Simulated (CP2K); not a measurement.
# PM6 run of CuOH (SMILES [Cu]O)

What is the vertical ionisation energy of CuOH at PM6? 

Program for the calculation: CP2K 2026.2.

10 further runs of the same task are left out: 6 that didn't finish, 4 set aside as unsound or not needed.

## Step 1: The system as given

CuOH: 3 atoms, total charge 0, spin state singlet. As SMILES, `[Cu]O`. The coordinates come from a PBE0-D4/def2-TZVP relaxation.

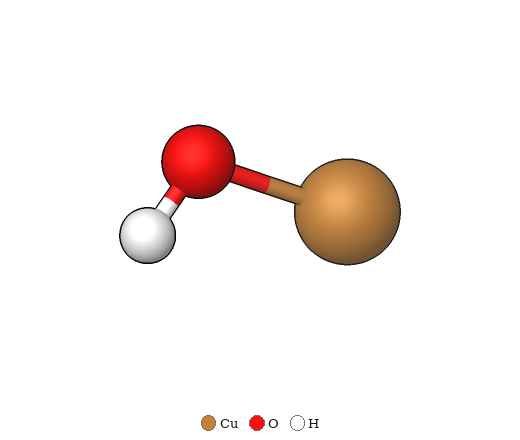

Viewed from a chosen angle; copper orange, oxygen red, hydrogen white.

## Step 2: The energy at PM6

File molecule.xyz:

```xyz
3

Cu    -1.152790     0.285260    -0.596950
O      0.412870     0.307820     0.260030
H      0.739920    -0.593080     0.336920
```

File mol.inp:

```
&GLOBAL
 PROJECT_NAME mol
 RUN_TYPE ENERGY
 PRINT_LEVEL MEDIUM
&END

&FORCE_EVAL
 METHOD Quickstep
 &DFT
  &QS
   METHOD PM6
   EPS_DEFAULT 1.0E-10
   &SE
    &COULOMB
     CUTOFF [angstrom] 50
     RC_RANGE [angstrom] 0
    &END
    &EXCHANGE
     CUTOFF [angstrom] 50
     RC_RANGE [angstrom] 0
    &END
   &END
  &END
  &POISSON
   PERIODIC NONE
   POISSON_SOLVER ANALYTIC
  &END
  &SCF
   SCF_GUESS ATOMIC
   EPS_SCF 1.0E-06
   MAX_SCF 150
   ADDED_MOS 2
   &DIAGONALIZATION
    ALGORITHM STANDARD
   &END
   &MIXING
    METHOD DIRECT_P_MIXING
    ALPHA 0.4
   &END
   &SMEAR ON
    METHOD FERMI_DIRAC
    ELECTRONIC_TEMPERATURE [K] 300
   &END
  &END
  &PRINT
   &MOMENTS
    PERIODIC F
    REFERENCE COM
    MAX_MOMENT 1
   &END
   &MO ON
    ENERGIES T
    OCCUPATION_NUMBERS T
    NDIGITS 6
    &EACH
     QS_SCF 0
    &END
    ADD_LAST NUMERIC
   &END
   &HIRSHFELD OFF
   &END
  &END
 &END
 &SUBSYS
  &CELL
   ABC 13.9 12.9 12.9
   PERIODIC NONE
  &END
  &TOPOLOGY
   COORD_FILE_NAME molecule.xyz
   COORD_FILE_FORMAT XYZ
   &CENTER_COORDINATES
   &END
  &END
 &END
&END
```

On the command line:

```console
$ OMP_NUM_THREADS=1 cp2k.psmp mol.inp > mol.out
```

What it wrote (excerpt; [...] marks lines left out):

```text
CP2K| version string:                                       CP2K version 2026.2
[...]
 GLOBAL| Method name                                                        CP2K
[...]
 GLOBAL| Run type                                                         ENERGY
[...]
                             - Atoms:                                          3
[...]
                             - Spherical basis functions:                     14
[...]
 Number of electrons:                                                         18
[...]
     1 P_Mix/Diag. 0.40E+00    0.0     1.50446152       -33.7470044233 -3.37E+01
[...]
    15 DIIS/Diag.  0.52E-07    0.0     0.00000007       -35.3616980338 -2.98E-12
  *** SCF run converged in    15 steps ***
  Core-core repulsion energy [eV]:                            554.56153945813548
  Core Hamiltonian energy [eV]:                             -1698.39309298893500
  Two-electron integral energy [eV]:                          363.18162902648515
  Electronic energy [eV]:                                   -1516.80227847569245
  Electronic entropic energy:                                  -0.00000000000000
  Fermi energy:                                                 0.00354361863894
  Total energy [eV]:                                         -962.24073901755708
  Atomic reference energy [eV]:                               963.31101271170940
  Heat of formation [kcal/mol]:                                24.68109967270123
[...]
 SE_DIPOLE| Moment [Debye]          3.30289708       1.55665889       1.97804896
 SE_DIPOLE| Derivative [a.u.]       0.00000000       0.00000000       0.00000000
 ENERGY| Total FORCE_EVAL ( QS ) energy [hartree]            -35.361698033807102
[...]
```

Wall time 0.22 s (1 thread of Arm Neoverse V2, shared host).

## Step 3: The doublet cation, same level

molecule.xyz is that of step 2.

File qs.inp:

```
&FORCE_EVAL
  METHOD QUICKSTEP
  &DFT
    CHARGE 1
    MULTIPLICITY 2
    UNRESTRICTED_KOHN_SHAM T
    ! Quickstep
    &QS
      METHOD PM6
      EPS_DEFAULT 1.0E-10
      &SE
        &COULOMB
          CUTOFF [angstrom] 50
          RC_RANGE [angstrom] 0
        &END COULOMB
        &EXCHANGE
          CUTOFF [angstrom] 50
          RC_RANGE [angstrom] 0
        &END EXCHANGE
      &END SE
    &END QS
    ! no periodic images
    &POISSON
      PERIODIC NONE
      POISSON_SOLVER ANALYTIC
    &END POISSON
    &SCF
      SCF_GUESS ATOMIC
      EPS_SCF 1.0E-06
      MAX_SCF 150
      ADDED_MOS 2
      &DIAGONALIZATION
        ALGORITHM STANDARD
      &END DIAGONALIZATION
      &MIXING
        METHOD DIRECT_P_MIXING
        ALPHA 0.4
      &END MIXING
      &SMEAR ON
        METHOD FERMI_DIRAC
        ELECTRONIC_TEMPERATURE [K] 300
        FIXED_MAGNETIC_MOMENT 1.0
      &END SMEAR
    &END SCF
    ! extra output
    &PRINT
      &MOMENTS
        PERIODIC F
        REFERENCE COM
        MAX_MOMENT 1
      &END MOMENTS
      &MO ON
        ENERGIES T
        OCCUPATION_NUMBERS T
        NDIGITS 6
        &EACH
          QS_SCF 0
        &END EACH
        ADD_LAST NUMERIC
      &END MO
      &HIRSHFELD OFF
      &END HIRSHFELD
    &END PRINT
  &END DFT
  ! structure
  &SUBSYS
    &CELL
      ABC 13.9 12.9 12.9
      PERIODIC NONE
    &END CELL
    &TOPOLOGY
      COORD_FILE_NAME molecule.xyz
      COORD_FILE_FORMAT XYZ
      &CENTER_COORDINATES
      &END CENTER_COORDINATES
    &END TOPOLOGY
  &END SUBSYS
&END FORCE_EVAL
&GLOBAL
  PROJECT qs
  RUN_TYPE ENERGY
  PRINT_LEVEL MEDIUM
&END GLOBAL
```

On the command line:

```console
$ OMP_NUM_THREADS=1 cp2k.psmp -i qs.inp -o qs.out
```

What it wrote (excerpt; [...] marks lines left out):

```text
CP2K| version string:                                       CP2K version 2026.2
[...]
 GLOBAL| Method name                                                        CP2K
[...]
 GLOBAL| Run type                                                         ENERGY
[...]
                             - Atoms:                                          3
[...]
                             - Spherical basis functions:                     14
[...]
 Number of electrons:                                                          9
[...]
     1 P_Mix/Diag. 0.40E+00    0.0     0.91704238       -33.1863755129 -3.32E+01
[...]
    24 DIIS/Diag.  0.33E-06    0.0     0.00000058       -35.0246609336  5.54E-13
  *** SCF run converged in    24 steps ***
  Core-core repulsion energy [eV]:                            554.56153945813548
  Core Hamiltonian energy [eV]:                             -1607.75706339324915
  Two-electron integral energy [eV]:                          200.25206165100417
  Electronic energy [eV]:                                   -1507.63103256774730
  Electronic entropic energy:                                  -0.00000000000000
  Fermi energy:                                                -0.32913451194977
  Total energy [eV]:                                         -953.06949310961170
  Atomic reference energy [eV]:                               963.31101271170940
  Heat of formation [kcal/mol]:                               236.17507136761060
[...]
 SE_DIPOLE| Moment [Debye]          1.86058570       1.54676541       1.18981304
 SE_DIPOLE| Derivative [a.u.]       0.00000000       0.00000000       0.00000000
 ENERGY| Total FORCE_EVAL ( QS ) energy [hartree]            -35.024660933588635
[...]
```

It took 0.24 s on 1 thread of Arm Neoverse V2, shared host.

## Step 4: What came out

At PM6:

| quantity | value |
| --- | --- |
| singlet CuOH: total energy | -35.36170 Eh |
| singlet CuOH: dipole moment | 4.15 D |
| singlet CuOH: HOMO energy | -9.38 eV |
| singlet CuOH: LUMO energy | 0.99 eV |
| singlet CuOH: HOMO–LUMO gap | 10.37 eV |
| singlet CuOH: heat of formation | 24.7 kcal/mol |
| doublet cation: total energy | -35.02466 Eh |
| doublet cation: HOMO energy (highest over α and β) | -16.77 eV |
| doublet cation: LUMO energy (lowest over α and β) | -9.00 eV |
| doublet cation: heat of formation | 236.2 kcal/mol |
| vertical ionisation energy (to the doublet cation) | 9.171 eV |

In words: The vertical ionisation energy comes to 9.17 eV (211 kcal/mol).
